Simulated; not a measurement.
C2H7FN2Si: nudged elastic band (part 2 of 2)

C2H7FN2Si, SMILES CC1(F)N[SiH]1N; RKS BLYP-D4/6-31G*. It belongs to a series of runs on one base structure; here: band between the two ends.

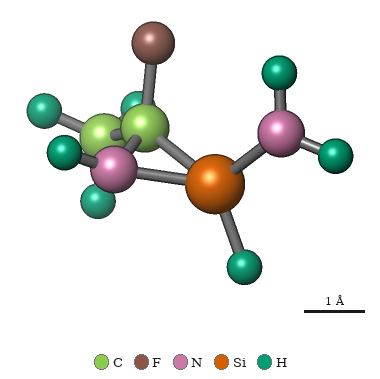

Fig. 1: The input geometry (ball-and-stick view, seen at a tilt).

The last band as extended XYZ, continued:
```
13
Properties=species:S:1:pos:R:3:forces:R:3 image=6 energy=-15759.73329
C     0.5485   -1.8151    0.8525    0.0031   0.0031  -0.0021
C     0.3941   -0.4065    0.3158   -0.0071   0.0003  -0.0010
F     1.0876    0.4764    1.2374    0.0032   0.0010  -0.0016
N     0.7115   -0.1295   -1.0769    0.0004   0.0039   0.0022
Si   -0.8332    0.5656   -0.7084   -0.0035  -0.0027   0.0032
N    -1.1576    2.1853   -0.2143   -0.0051  -0.0041   0.0028
H     1.6181   -2.0972    0.8725   -0.0001  -0.0010   0.0009
H     0.0096   -2.5306    0.2131    0.0006   0.0020  -0.0004
H     0.1550   -1.8870    1.8789    0.0004   0.0019  -0.0004
H     1.6680   -0.0077   -1.4238   -0.0007  -0.0010  -0.0020
H    -1.9794    0.1173   -1.5469   -0.0003  -0.0023   0.0003
H    -1.7010    2.8295   -0.7875    0.0123   0.0040  -0.0067
H    -0.5008    2.6646    0.4024   -0.0031  -0.0052   0.0049
13
Properties=species:S:1:pos:R:3:forces:R:3 image=7 energy=-15759.73406
C     0.5470   -1.8117    0.8531    0.0003   0.0003   0.0011
C     0.3919   -0.4044    0.3134   -0.0002  -0.0004  -0.0025
F     1.0846    0.4812    1.2331    0.0004   0.0013  -0.0001
N     0.7088   -0.1307   -1.0797   -0.0003  -0.0004   0.0005
Si   -0.8380    0.5631   -0.7120   -0.0014  -0.0003  -0.0004
N    -1.1673    2.1790   -0.2049   -0.0038  -0.0003  -0.0012
H     1.6166   -2.0929    0.8753    0.0001   0.0006   0.0001
H     0.0096   -2.5285    0.2141    0.0000   0.0005   0.0002
H     0.1518   -1.8818    1.8790    0.0003   0.0007   0.0001
H     1.6653   -0.0027   -1.4242   -0.0004   0.0005  -0.0006
H    -1.9792    0.1134   -1.5559   -0.0001  -0.0009  -0.0002
H    -1.6601    2.8415   -0.8034    0.0045   0.0018  -0.0006
H    -0.5107    2.6396    0.4269    0.0005  -0.0034   0.0033
13
Properties=species:S:1:pos:R:3:forces:R:3 image=8 energy=-15759.73423
C     0.5457   -1.8069    0.8556    0.0008   0.0003   0.0014
C     0.3884   -0.4029    0.3084    0.0028  -0.0059   0.0030
F     1.0777    0.4890    1.2251    0.0009   0.0008   0.0011
N     0.7062   -0.1347   -1.0854    0.0011  -0.0008   0.0007
Si   -0.8425    0.5593   -0.7196   -0.0053   0.0054  -0.0048
N    -1.1737    2.1713   -0.1980    0.0047  -0.0009   0.0002
H     1.6162   -2.0849    0.8822   -0.0009  -0.0003  -0.0003
H     0.0122   -2.5283    0.2185    0.0002   0.0008   0.0008
H     0.1477   -1.8727    1.8807    0.0006  -0.0004  -0.0015
H     1.6632    0.0044   -1.4243   -0.0003   0.0008  -0.0001
H    -1.9787    0.1095   -1.5697   -0.0011   0.0007  -0.0002
H    -1.6249    2.8525   -0.8086   -0.0007  -0.0015   0.0007
H    -0.5171    2.6096    0.4502   -0.0028   0.0010  -0.0009
```

The run was set up as follows.

The input:
```yaml
crystal:
  periodic: [false, false, false]
  atoms:
    - { symbol: C, position_ang: [0.534463, -1.828588, 0.850055] }
    - { symbol: C, position_ang: [0.392525, -0.412463, 0.330757] }
    - { symbol: F, position_ang: [1.072545, 0.454513, 1.277696] }
    - { symbol: "N", position_ang: [0.739944, -0.115281, -1.050341] }
    - { symbol: Si, position_ang: [-0.797815, 0.587412, -0.72209] }
    - { symbol: "N", position_ang: [-1.021184, 2.26688, -0.40603] }
    - { symbol: H, position_ang: [1.602567, -2.115563, 0.885177] }
    - { symbol: H, position_ang: [0.004349, -2.534057, 0.192237] }
    - { symbol: H, position_ang: [0.123789, -1.913349, 1.868844] }
    - { symbol: H, position_ang: [1.698926, -0.026932, -1.399059] }
    - { symbol: H, position_ang: [-1.960994, 0.13536, -1.538982] }
    - { symbol: H, position_ang: [-1.914314, 2.728301, -0.57196] }
    - { symbol: H, position_ang: [-0.454401, 2.738965, 0.298596] }
basis:
  gaussian: { orbitals: "6-31G*" }
hamiltonian:
  xc: blyp
  dispersion: d4
neb:
  order_check: false
  images: 7
  f_tol: 0.05
  max_iterations: 45
  final_atoms:
    - { symbol: C, position_ang: [0.54574708, -1.80691792, 0.85555352] }
    - { symbol: C, position_ang: [0.38839047, -0.40289871, 0.3084178] }
    - { symbol: F, position_ang: [1.0777008, 0.489042, 1.22507585] }
    - { symbol: "N", position_ang: [0.70620791, -0.13471606, -1.08540107] }
    - { symbol: Si, position_ang: [-0.84253597, 0.55926225, -0.71963624] }
    - { symbol: "N", position_ang: [-1.17367003, 2.17131278, -0.19801833] }
    - { symbol: H, position_ang: [1.61616545, -2.0848626, 0.88215768] }
    - { symbol: H, position_ang: [0.01220728, -2.52833723, 0.21846008] }
    - { symbol: H, position_ang: [0.14768815, -1.87268852, 1.88067141] }
    - { symbol: H, position_ang: [1.66324104, 0.00440853, -1.42429954] }
    - { symbol: H, position_ang: [-1.97869802, 0.10946087, -1.5697269] }
    - { symbol: H, position_ang: [-1.62492954, 2.85254327, -0.80855728] }
    - { symbol: H, position_ang: [-0.51711463, 2.60958936, 0.45020303] }
  initial_path:
    images:
      - { positions_ang: [[0.534463, -1.828588, 0.850055], [0.392525, -0.412463, 0.330757], [1.072545, 0.454513, 1.277696], [0.739944, -0.115281, -1.050341], [-0.797815, 0.587412, -0.72209], [-1.021184, 2.26688, -0.40603], [1.602567, -2.115563, 0.885177], [0.004349, -2.534057, 0.192237], [0.123789, -1.913349, 1.868844], [1.698926, -0.026932, -1.399059], [-1.960994, 0.13536, -1.538982], [-1.914314, 2.728301, -0.57196], [-0.454401, 2.738965, 0.298596]] }
      - { positions_ang: [[0.52971655, -1.84294508, 0.82366231], [0.42636395, -0.40575898, 0.36086867], [1.11848898, 0.43450564, 1.28979644], [0.71034899, -0.06505216, -1.0165], [-0.83855204, 0.55400223, -0.6130801], [-0.97962629, 2.23531794, -0.4350075], [1.57846739, -2.14909017, 0.86205594], [-0.00749731, -2.49881659, 0.1362904], [0.09040204, -1.93621623, 1.83838726], [1.53670534, 0.2183245, -1.29160535], [-1.95080309, 0.05066673, -1.44470407], [-1.83449272, 2.67440133, -0.69645655], [-0.35912179, 2.69585885, 0.20119256]] }
      - { positions_ang: [[0.5249701, -1.85730215, 0.79726961], [0.46020291, -0.39905496, 0.39098034], [1.16443296, 0.41449829, 1.30189687], [0.68075398, -0.01482332, -0.98265901], [-0.87928908, 0.52059246, -0.50407019], [-0.93806859, 2.20375587, -0.463985], [1.55436777, -2.18261734, 0.83893488], [-0.01934361, -2.46357618, 0.0803438], [0.05701509, -1.95908346, 1.80793052], [1.37448467, 0.463581, -1.18415169], [-1.94061218, -0.03402655, -1.35042614], [-1.75467143, 2.62050166, -0.8209531], [-0.26384258, 2.65275269, 0.10378911]] }
      - { positions_ang: [[0.52022364, -1.87165923, 0.77087692], [0.49404186, -0.39235095, 0.42109201], [1.21037694, 0.39449093, 1.31399731], [0.65115897, 0.03540552, -0.94881801], [-0.92002612, 0.4871827, -0.39506029], [-0.89651088, 2.17219381, -0.49296249], [1.53026816, -2.21614452, 0.81581381], [-0.03118992, -2.42833577, 0.0243972], [0.02362813, -1.98195069, 1.77747378], [1.21226401, 0.7088375, -1.07669804], [-1.93042128, -0.11871982, -1.25614821], [-1.67485015, 2.56660198, -0.94544966], [-0.16856337, 2.60964654, 0.00638567]] }
      - { positions_ang: [[0.51547719, -1.88601631, 0.74448422], [0.52788081, -0.38564693, 0.45120368], [1.25632092, 0.37448357, 1.32609774], [0.62156396, 0.08563436, -0.91497702], [-0.96076317, 0.45377293, -0.28605038], [-0.85495317, 2.14063175, -0.52193999], [1.50616855, -2.24967169, 0.79269275], [-0.04303623, -2.39309536, -0.03154939], [-0.00975882, -2.00481793, 1.74701704], [1.05004334, 0.954094, -0.96924439], [-1.92023037, -0.20341309, -1.16187028], [-1.59502886, 2.51270231, -1.06994621], [-0.07328415, 2.56654038, -0.09101777]] }
      - { positions_ang: [[0.52304466, -1.86624171, 0.77225155], [0.49300823, -0.38995987, 0.41550721], [1.21166589, 0.40312318, 1.30084227], [0.64272495, 0.03054676, -0.95758303], [-0.93120637, 0.48014526, -0.39444684], [-0.93463239, 2.148302, -0.44095958], [1.53366777, -2.20846942, 0.81505898], [-0.02922535, -2.42690583, 0.03095297], [0.02960292, -1.97178557, 1.78043063], [1.20334277, 0.71667263, -1.08300818], [-1.93484728, -0.1251946, -1.26383444], [-1.60250403, 2.59766255, -1.00459898], [-0.18424177, 2.57730263, 0.04428743]] }
      - { positions_ang: [[0.53061213, -1.84646711, 0.80001887], [0.45813564, -0.39427282, 0.37981074], [1.16701086, 0.43176278, 1.27558679], [0.66388594, -0.02454085, -1.00018904], [-0.90164957, 0.50651759, -0.50284331], [-1.0143116, 2.15597226, -0.35997916], [1.561167, -2.16726714, 0.83742522], [-0.01541447, -2.4607163, 0.09345534], [0.06896466, -1.93875322, 1.81384422], [1.35664219, 0.47925126, -1.19677197], [-1.94946419, -0.04697611, -1.36579859], [-1.6099792, 2.68262279, -0.93925175], [-0.29519939, 2.58806487, 0.17959263]] }
      - { positions_ang: [[0.53817961, -1.82669251, 0.82778619], [0.42326305, -0.39858576, 0.34411427], [1.12235583, 0.46040239, 1.25033132], [0.68504692, -0.07962846, -1.04279506], [-0.87209277, 0.53288992, -0.61123977], [-1.09399081, 2.16364252, -0.27899874], [1.58866623, -2.12606487, 0.85979145], [-0.0016036, -2.49452676, 0.15595771], [0.10832641, -1.90572087, 1.84725781], [1.50994162, 0.24182989, -1.31053575], [-1.96408111, 0.03124238, -1.46776275], [-1.61745437, 2.76758303, -0.87390452], [-0.40615701, 2.59882712, 0.31489783]] }
      - { positions_ang: [[0.54574708, -1.80691792, 0.85555352], [0.38839047, -0.40289871, 0.3084178], [1.0777008, 0.489042, 1.22507585], [0.70620791, -0.13471606, -1.08540107], [-0.84253597, 0.55926225, -0.71963624], [-1.17367003, 2.17131278, -0.19801833], [1.61616545, -2.0848626, 0.88215768], [0.01220728, -2.52833723, 0.21846008], [0.14768815, -1.87268852, 1.88067141], [1.66324104, 0.00440853, -1.42429954], [-1.97869802, 0.10946087, -1.5697269], [-1.62492954, 2.85254327, -0.80855728], [-0.51711463, 2.60958936, 0.45020303]] }
```

Launched with:
```bash
dft run input.yaml --threads 2 --pin off --max-ram 3072MiB --backend cpu --events-out ev --progress --plain --runs-dir out
```

Summary:

- outcome: converged
- highest image above the start: 0.000 eV
- highest image above the end: 0.008 eV
- hardware: 2 threads of Intel Xeon @ 2.50GHz (Skylake/Cascade Lake), 128 GiB of memory available, shared host
- wall time: 7.6 min (CPU time 14 min)
- peak memory: 0.18 GiB

Whether the highest image is a saddle point, and of what order, was not checked.
